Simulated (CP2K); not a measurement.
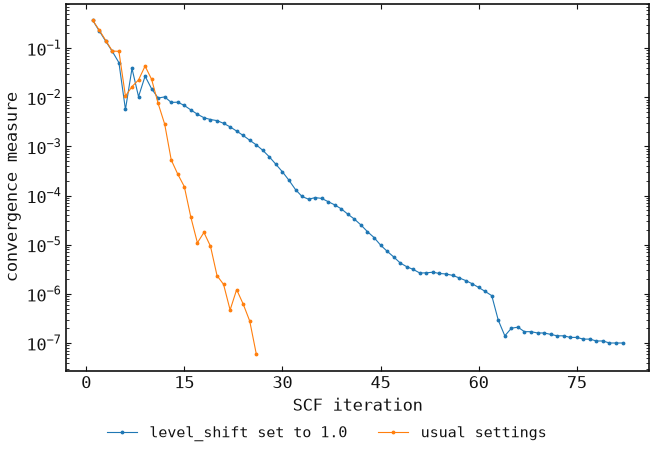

Two SCF runs that differ in one setting.
System: C3H4F2 (SMILES [CH2][CH+]C(F)F) (charge +1), multiplicity 2.
Method: UHF PM3 (CP2K).

> Which runs converged, and in how many iterations?

“usual settings” converged in 26 iterations. “level_shift set to 1.0” converged in 82 iterations. A level shift pushes the empty orbitals up, which shortens each step: safer, but slower. Both end at the same energy within 1 meV.

Cost: of two timed runs behind this (inputs of 9 atoms), the shorter took 0.32 s of wall time and the longer 0.46 s, on one thread of Arm Neoverse V1. The hosts were shared with other jobs.
